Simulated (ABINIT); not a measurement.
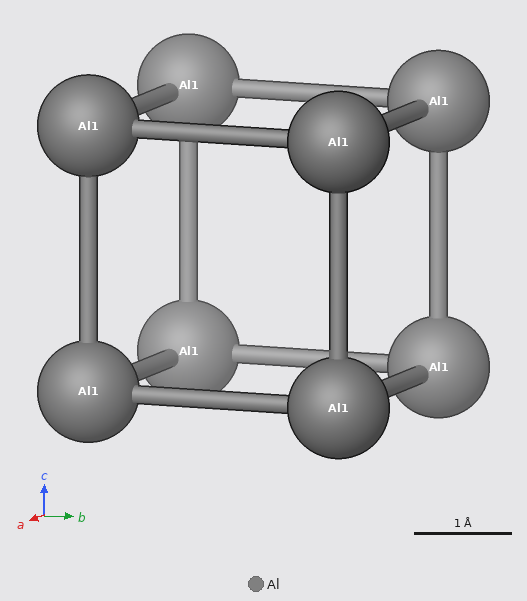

**Figure 1.** The structure (ball-and-stick view of the cell of the calculation, seen slightly off an axis; atoms are numbered from 1 in the order of the input). An atom can appear more than once, as a periodic image. Near neighbours in the periodic cell (some may lie outside the picture): Al has 6 Al at 2.79 Å.

Al: phonons q calculation

System: Al (Pm-3m, 1 atom in the cell).
Method: Kohn-Sham DFT of a periodic cell, PBEsol, PseudoDojo NC SR PBEsol v0.4.1 standard, no spin polarisation (ABINIT 10.8.3).

The structure was built on a prototype by a generator; it need not be a known phase. The geometry was changed: volume scaled by 1.08.

**Input**
```
# Datasets
ndtset 2

# Pseudopotentials
pp_dirpath "./"
pseudos "Al.upf"

# Structure
acell 2.7924864796 2.7924864796 2.7924864796 Angstrom
rprim
     1.0000000000     0.0000000000     0.0000000000
     0.0000000000     1.0000000000     0.0000000000
     0.0000000000     0.0000000000     1.0000000000
ntypat 1
znucl 13
natom 1
typat 1
chkprim 0
chksymtnons 0
tolsym 1.0e-6
xred
            0.0            0.0            0.0

# Plane-wave basis
ecut 20.0

# k points
ngkpt 12 12 12
nshiftk 1
shiftk 0.0 0.0 0.0

# Exchange and correlation
ixc -116133

# Bands and occupations
nband 10
occopt 4
tsmear 0.00734986

# SCF cycle
nstep 80

# Output
prteig 0
prtebands 0
prtwf 0
prtden 0
prtpot 0

# Dataset 1: ground state
kptopt1 1
tolvrs1 1.0e-15
prtwf1 1
tolwfr1 1.0e-14
nbdbuf1 4
nline1 6

# Dataset 2: atomic displacements at q = 0.5 0.5 0.0
rfphon2 1
rfatpol2 1 1
rfdir2 1 1 1
getwfk2 1
kptopt2 3
nqpt2 1
qpt2 1/2 1/2 0.0
tolvrs2 1.0e-8
```

Hardware: 1 thread of Arm Neoverse V2, 112 GiB of memory available, shared host.

Run as:
```bash
abinit run.abi > log 2>&1
```

**What the program printed**
```
.Version 10.8.3 of ABINIT
 DATASET    1 : space group Pm -3 m (#221); Bravais cP (primitive cubic)
================================================================================
 Values of the parameters that define the memory need for DATASET  1.
     intxc =       0    ionmov =       0      iscf =       7    lmnmax =       6
     lnmax =       6     mgfft =      24  mpssoang =       3    mqgrid =    3001
     natom =       1  nloc_mem =       1    nspden =       1   nspinor =       1
    nsppol =       1      nsym =      48    n1xccc =    2501    ntypat =       1
    occopt =       4   xclevel =       2
       mpw =         647          nfft =       13824          nkpt =          84
================================================================================
================================================================================

 DATASET    2 : space group Pm -3 m (#221); Bravais cP (primitive cubic)
================================================================================
 Values of the parameters that define the memory need for DATASET  2 (RF).
     intxc =       0      iscf =       7    lmnmax =       6     lnmax =       6
     mgfft =      24  mpssoang =       3    mqgrid =    3001     natom =       1
  nloc_mem =       1    nspden =       1   nspinor =       1    nsppol =       1
      nsym =      48    n1xccc =    2501    ntypat =       1    occopt =       4
   xclevel =       2
      nfft =       13824          nkpt =        1728
================================================================================
================================================================================

--------------------------------------------------------------------------------
------------- Echo of variables that govern the present computation ------------
--------------------------------------------------------------------------------
 -outvars: echo values of preprocessed input variables --------
            acell      5.2770346567E+00  5.2770346567E+00  5.2770346567E+00 Bohr
              amu      2.69815390E+01
          chkprim           0
      chksymtnons           0
             ecut      2.00000000E+01 Hartree
           getwfk1          0
           getwfk2          1
                       outvar_i_n : Printing only first  50 k-points.
              ixc     -116133
           jdtset        1    2
                       outvar_i_n : Printing only first  50 k-points.
           kptopt1          1
           kptopt2          3
         kptrlatt       12    0    0      0   12    0      0    0   12
          kptrlen      6.33244159E+01
            natom           1
            nband1         10
            nband2         10
           nbdbuf1          4
           nbdbuf2          2
           ndtset           2
            ngfft          24      24      24
             nkpt1         84
             nkpt2       1728
            nline1          6
            nline2          4
             nqpt1          0
             nqpt2          1
            nstep          80
             nsym          48
           ntypat           1
                       prtocc : prtvol=0, do not print more k-points.
                       prtocc : prtvol=0, do not print more k-points.
           occopt           4
        optdriver1          0
        optdriver2          1
           prtden           0
        prtebands           0
           prteig           0
            prtwf1          1
            prtwf2          0
              qpt1     0.00000000E+00  0.00000000E+00  0.00000000E+00
              qpt2     5.00000000E-01  5.00000000E-01  0.00000000E+00
           rfphon1          0
           rfphon2          1
          spgroup         221
           tolsym      1.00000000E-06
           tolvrs1     1.00000000E-15
           tolvrs2     1.00000000E-08
           tolwfr1     1.00000000E-14
           tolwfr2     0.00000000E+00
           tsmear      7.34986000E-03 Hartree
            typat      1
                       outvars : Printing only first  50 k-points.
            znucl       13.00000

================================================================================

 chkinp: Checking input parameters for consistency, jdtset=   1.

 chkinp: Checking input parameters for consistency, jdtset=   2.

================================================================================
== DATASET  1 ==================================================================

--- !DatasetInfo
iteration_state: {dtset: 1, }
dimensions: {natom: 1, nkpt: 84, mband: 10, nsppol: 1, nspinor: 1, nspden: 1, mpw: 647, }
cutoff_energies: {ecut:  20.0, pawecutdg:  -1.0, }
electrons: {nelect:   3.00000000E+00, charge:   0.00000000E+00, occopt:   4.00000000E+00, tsmear:   7.34986000E-03, }
meta: {optdriver: 0, ionmov: 0, optcell: 0, iscf: 7, paral_kgb: 0, }
...

 Real(R)+Recip(G) space primitive vectors, cartesian coordinates (Bohr,Bohr^-1):
 R(1)=  5.2770347  0.0000000  0.0000000  G(1)=  0.1895004  0.0000000  0.0000000
 R(2)=  0.0000000  5.2770347  0.0000000  G(2)=  0.0000000  0.1895004  0.0000000
 R(3)=  0.0000000  0.0000000  5.2770347  G(3)=  0.0000000  0.0000000  0.1895004
 Unit cell volume ucvol=  1.4695008E+02 bohr^3
 Angles (23,13,12)=  9.00000000E+01  9.00000000E+01  9.00000000E+01 degrees

 getcut: wavevector=  0.0000  0.0000  0.0000  ngfft=  24  24  24
         ecut(hartree)=     20.000   => boxcut(ratio)=   2.25913

 getcut : COMMENT -
  Note that boxcut > 2.2 ; recall that boxcut=Gcut(box)/Gcut(sphere) = 2
  is sufficient for exact treatment of convolution.
  Such a large boxcut is a waste : you could raise ecut
  e.g. ecut=   25.518336 Hartrees makes boxcut=2

--- Pseudopotential description ------------------------------------------------
- pspini: atom type   1  psp file is ./Al.upf
  13.00000   3.00000  180301                  znucl, zion, pspdat
12 -116133 2 -1 1876                          pspcod,pspxc,lmax,lloc,mmax
     nproj     2     2     2

   2.05527854E+00                                ecore*ucvol(ha*bohr**3)
--------------------------------------------------------------------------------

================================================================================

--- !BeginCycle
iteration_state: {dtset: 1, }
solver: {iscf: 7, nstep: 80, nline: 6, wfoptalg: 0, }
tolerances: {tolwfr: 1.00E-14, tolvrs: 1.00E-15, }
...

     iter   Etot(hartree)      deltaE(h)  residm     vres2
 ETOT  1  -2.3021400647086    -2.302E+00 9.732E-03 6.453E-01
 ETOT  2  -2.3038554246268    -1.715E-03 4.353E-08 3.715E-02
 ETOT  3  -2.3038619239852    -6.499E-06 1.115E-06 4.721E-04
 ETOT  4  -2.3038620124893    -8.850E-08 2.185E-08 2.409E-06
 ETOT  5  -2.3038620127484    -2.591E-10 3.742E-11 2.990E-08
 ETOT  6  -2.3038620127516    -3.205E-12 1.267E-12 7.165E-11
 ETOT  7  -2.3038620127516    -1.377E-14 9.882E-15 1.489E-13
 ETOT  8  -2.3038620127516    -1.910E-14 9.716E-15 9.642E-16

 At SCF step    8  max residual=  9.72E-15 < tolwfr=  1.00E-14 AND vres2   =  9.64E-16 < tolvrs=  1.00E-15 =>converged.

 Cartesian components of stress tensor (hartree/bohr^3)
  sigma(1 1)=  1.69856411E-04  sigma(3 2)=  0.00000000E+00
  sigma(2 2)=  1.69856411E-04  sigma(3 1)=  0.00000000E+00
  sigma(3 3)=  1.69856411E-04  sigma(2 1)=  0.00000000E+00

--- !ResultsGS
iteration_state: {dtset: 1, }
comment   : Summary of ground state results
lattice_vectors:
- [  5.2770347,   0.0000000,   0.0000000, ]
- [  0.0000000,   5.2770347,   0.0000000, ]
- [  0.0000000,   0.0000000,   5.2770347, ]
lattice_lengths: [   5.27703,    5.27703,    5.27703, ]
lattice_angles: [ 90.000,  90.000,  90.000, ] # degrees, (23, 13, 12)
lattice_volume:   1.4695008E+02
convergence: {deltae: -1.910E-14, res2:  9.642E-16, residm:  9.716E-15, diffor: null, }
etotal    :  -2.30386201E+00
entropy   :   0.00000000E+00
fermie    :   1.75109337E-01
cartesian_stress_tensor: # hartree/bohr^3
- [  1.69856411E-04,   0.00000000E+00,   0.00000000E+00, ]
- [  0.00000000E+00,   1.69856411E-04,   0.00000000E+00, ]
- [  0.00000000E+00,   0.00000000E+00,   1.69856411E-04, ]
pressure_GPa:  -4.9973E+00
xred      :
- [  0.0000E+00,   0.0000E+00,   0.0000E+00, Al]
cartesian_forces: # hartree/bohr
- [ -0.00000000E+00,  -0.00000000E+00,  -0.00000000E+00, ]
force_length_stats: {min:   0.00000000E+00, max:   0.00000000E+00, mean:   0.00000000E+00, }
...

 Integrated electronic density in atomic spheres:
 ------------------------------------------------
 Atom  Sphere_radius  Integrated_density
    1        2.00000          0.83265146
================================================================================

 ----iterations are completed or convergence reached----

 Mean square residual over all n,k,spin=   38.591E-16; max=  97.163E-16
 reduced coordinates (array xred) for    1 atoms
       0.000000000000      0.000000000000      0.000000000000
 rms dE/dt=  0.0000E+00; max dE/dt=  0.0000E+00; dE/dt below (all hartree)
    1       0.000000000000      0.000000000000      0.000000000000

 cartesian coordinates (angstrom) at end:
    1      0.00000000000000     0.00000000000000     0.00000000000000

 cartesian forces (hartree/bohr) at end:
    1     -0.00000000000000    -0.00000000000000    -0.00000000000000
 frms,max,avg= 0.0000000E+00 0.0000000E+00   0.000E+00  0.000E+00  0.000E+00 h/b

 cartesian forces (eV/Angstrom) at end:
    1     -0.00000000000000    -0.00000000000000    -0.00000000000000
 frms,max,avg= 0.0000000E+00 0.0000000E+00   0.000E+00  0.000E+00  0.000E+00 e/A
 length scales=  5.277034656744  5.277034656744  5.277034656744 bohr
              =  2.792486479600  2.792486479600  2.792486479600 angstroms
 Fermi (or HOMO) energy (hartree) =   0.17511   Average Vxc (hartree)=  -0.32992
 Eigenvalues (hartree) for nkpt=  84  k points:
 kpt#   1, nband= 10, wtk=  0.00058, kpt=  0.0000  0.0000  0.0000 (reduced coord)
  -0.15977    0.46258    0.46258    0.48933    0.48933    0.48933    0.70328    1.01233
   1.01233    1.01233
      occupation numbers for kpt#   1
   2.00000    0.00000    0.00000    0.00000    0.00000    0.00000    0.00000    0.00000
   0.00000    0.00000
 prteigrs : prtvol=0 or 1, do not print more k-points.

--- !EnergyTerms
iteration_state     : {dtset: 1, }
comment             : Components of total free energy in Hartree
kinetic             :  7.56700223786927E-01
hartree             :  1.87454730980901E-02
xc                  : -1.02615227457347E+00
Ewald energy        : -2.41951010144394E+00
psp_core            :  1.39862358708185E-02
local_psp           : -7.06636292618356E-02
non_local_psp       :  4.23033546956279E-01
internal            : -2.30386052556713E+00
'-kT*entropy'       : -1.48718448580351E-06
total_energy        : -2.30386201275161E+00
total_energy_eV     : -6.26912790864273E+01
band_energy         :  1.31435358324935E-01
...

 Cartesian components of stress tensor (hartree/bohr^3)
  sigma(1 1)=  1.69856411E-04  sigma(3 2)=  0.00000000E+00
  sigma(2 2)=  1.69856411E-04  sigma(3 1)=  0.00000000E+00
  sigma(3 3)=  1.69856411E-04  sigma(2 1)=  0.00000000E+00

-Cartesian components of stress tensor (GPa)         [Pressure= -4.9973E+00 GPa]
- sigma(1 1)=  4.99734815E+00  sigma(3 2)=  0.00000000E+00
- sigma(2 2)=  4.99734815E+00  sigma(3 1)=  0.00000000E+00
- sigma(3 3)=  4.99734815E+00  sigma(2 1)=  0.00000000E+00

================================================================================
== DATASET  2 ==================================================================

--- !DatasetInfo
iteration_state: {dtset: 2, }
dimensions: {natom: 1, nkpt: 1728, mband: 10, nsppol: 1, nspinor: 1, nspden: 1, mpw: 647, }
cutoff_energies: {ecut:  20.0, pawecutdg:  -1.0, }
electrons: {nelect:   3.00000000E+00, charge:   0.00000000E+00, occopt:   4.00000000E+00, tsmear:   7.34986000E-03, }
meta: {optdriver: 1, rfphon: 1, }
...

 mkfilename : getwfk/=0, take file _WFK from output of DATASET   1.

 Real(R)+Recip(G) space primitive vectors, cartesian coordinates (Bohr,Bohr^-1):
 R(1)=  5.2770347  0.0000000  0.0000000  G(1)=  0.1895004  0.0000000  0.0000000
 R(2)=  0.0000000  5.2770347  0.0000000  G(2)=  0.0000000  0.1895004  0.0000000
 R(3)=  0.0000000  0.0000000  5.2770347  G(3)=  0.0000000  0.0000000  0.1895004
 Unit cell volume ucvol=  1.4695008E+02 bohr^3
 Angles (23,13,12)=  9.00000000E+01  9.00000000E+01  9.00000000E+01 degrees
 setup1 : take into account q-point for computing boxcut.

 getcut: wavevector=  0.5000  0.5000  0.0000  ngfft=  24  24  24
         ecut(hartree)=     20.000   => boxcut(ratio)=   2.16704
--------------------------------------------------------------------------------

 ==>  initialize data related to q vector <==

 The list of irreducible perturbations for this q vector is:
    1)    idir= 1    ipert=   1
    2)    idir= 3    ipert=   1

================================================================================

 The perturbation idir=   2  ipert=   1 is
 symmetric of a previously calculated perturbation.
 So, its SCF calculation is not needed.

--------------------------------------------------------------------------------
 Perturbation wavevector (in red.coord.)   0.500000  0.500000  0.000000
 Perturbation : displacement of atom   1   along direction   1
 Found     2 symmetries that leave the perturbation invariant.
 symkpt : the number of k-points, thanks to the symmetries,
 is reduced to  1008 .

--------------------------------------------------------------------------------

--------------------------------------------------------------------------------

 dfpt_looppert : total number of electrons, from k and k+q
  fully or partially occupied states are    3.000000E+00 and    3.000000E+00.
 Initialisation of the first-order wave-functions :
  ireadwf=   0

--- !BeginCycle
iteration_state: {dtset: 2, }
solver: {iscf: 7, nstep: 80, nline: 4, wfoptalg: 0, }
tolerances: {tolvrs: 1.00E-08, }
...

     iter   2DEtotal(Ha)        deltaE(Ha) residm    vres2
-ETOT  1   2.3677473883766     -2.173E+01 1.842E+00 8.812E+02
 ETOT  2   1.9758575973036     -3.919E-01 8.298E-02 9.020E-01
 ETOT  3   1.9755075010965     -3.501E-04 3.974E-03 6.059E-02
 ETOT  4   1.9754870409123     -2.046E-05 4.580E-04 7.398E-04
 ETOT  5   1.9754867990936     -2.418E-07 4.576E-05 6.307E-07
 ETOT  6   1.9754867988905     -2.031E-10 4.441E-06 2.579E-09

 At SCF step    6       vres2   =  2.58E-09 < tolvrs=  1.00E-08 =>converged.
================================================================================

 ----iterations are completed or convergence reached----

 Mean square residual over all n,k,spin=   33.553E-10; max=  44.406E-07

 2DEtotal=    0.1975486799E+01 Ha. Also 2DEtotal=    0.537557343084E+02 eV
    (2DErelax=   -2.2120919567E+01 Ha. 2DEnonrelax=    2.4096406366E+01 Ha)
    (  non-var. 2DEtotal :    1.9754877263E+00 Ha)

--------------------------------------------------------------------------------
 Perturbation wavevector (in red.coord.)   0.500000  0.500000  0.000000
 Perturbation : displacement of atom   1   along direction   3
 Found     2 symmetries that leave the perturbation invariant.
 symkpt : the number of k-points, thanks to the symmetries,
 is reduced to   936 .

--------------------------------------------------------------------------------

--------------------------------------------------------------------------------

 dfpt_looppert : total number of electrons, from k and k+q
  fully or partially occupied states are    3.000000E+00 and    3.000000E+00.
 Initialisation of the first-order wave-functions :
  ireadwf=   0

--- !BeginCycle
iteration_state: {dtset: 2, }
solver: {iscf: 7, nstep: 80, nline: 4, wfoptalg: 0, }
tolerances: {tolvrs: 1.00E-08, }
...

     iter   2DEtotal(Ha)        deltaE(Ha) residm    vres2
-ETOT  1 -0.41726011557462     -1.082E+01 5.912E+00 2.488E+01
 ETOT  2 -0.43306670763001     -1.581E-02 1.023E-01 3.837E-01
 ETOT  3 -0.43334401449652     -2.773E-04 8.549E-03 1.380E-03
 ETOT  4 -0.43334464099400     -6.265E-07 1.409E-04 3.679E-06
 ETOT  5 -0.43334464180222     -8.082E-10 3.275E-05 1.504E-08
 ETOT  6 -0.43334464180630     -4.079E-12 5.409E-07 1.971E-11

 At SCF step    6       vres2   =  1.97E-11 < tolvrs=  1.00E-08 =>converged.
================================================================================

 ----iterations are completed or convergence reached----

 Mean square residual over all n,k,spin=   65.422E-11; max=  54.088E-08

 2DEtotal=   -0.4333446418E+00 Ha. Also 2DEtotal=   -0.117919084258E+02 eV
    (2DErelax=   -1.0833985893E+01 Ha. 2DEnonrelax=    1.0400641252E+01 Ha)
    (  non-var. 2DEtotal :   -4.3334463236E-01 Ha)

================================================================================

 ---- first-order wavefunction calculations are completed ----

 ==> Compute Derivative Database <==

  Dynamical matrix, in cartesian coordinates,
   if specified in the inputs, asr has been imposed
     j1       j2             matrix element
  dir pert dir pert     real part    imaginary part

   1    1   1    1         0.0709405323         0.0000000000

   2    1   2    1         0.0709405323         0.0000000000

   3    1   3    1        -0.0155615742         0.0000000000

  Phonon wavevector (reduced coordinates) :  0.50000  0.50000  0.00000
 Phonon energies in Hartree :
  -5.624881E-04  1.200975E-03  1.200975E-03
 Phonon frequencies in cm-1    :
  -1.234519E+02  2.635835E+02  2.635835E+02

== END DATASET(S) ==============================================================
================================================================================

 -outvars: echo values of variables after computation  --------
            acell      5.2770346567E+00  5.2770346567E+00  5.2770346567E+00 Bohr
           etotal1    -2.3038620128E+00
           etotal2    -4.3334464181E-01
            fcart1    -0.0000000000E+00 -0.0000000000E+00 -0.0000000000E+00
            fcart2     0.0000000000E+00  0.0000000000E+00  0.0000000000E+00
           strten1     1.6985641113E-04  1.6985641113E-04  1.6985641113E-04
                       0.0000000000E+00  0.0000000000E+00  0.0000000000E+00
           strten2     0.0000000000E+00  0.0000000000E+00  0.0000000000E+00
                       0.0000000000E+00  0.0000000000E+00  0.0000000000E+00
 Calculation completed.
```

**Results in brief**

- outcome: converged
- space group (tolerance 0.01 Å): Pm-3m (221)
- electrons treated: 3
- free energy: −62.6913 eV
- Fermi energy: 4.765 eV
- gap on the k-point mesh: none (metallic)
- pressure: −5.00 GPa
- largest force (length of the vector): under 0.001 eV/Å
- wall time: 2.4 min
- peak memory: 0.37 GiB

Further notes kept with the run: chneut/=0 not allowed with q/=0 => chneut reset to 0 locally; asr/=0 not allowed with q/=0 => asr reset to 0 locally.
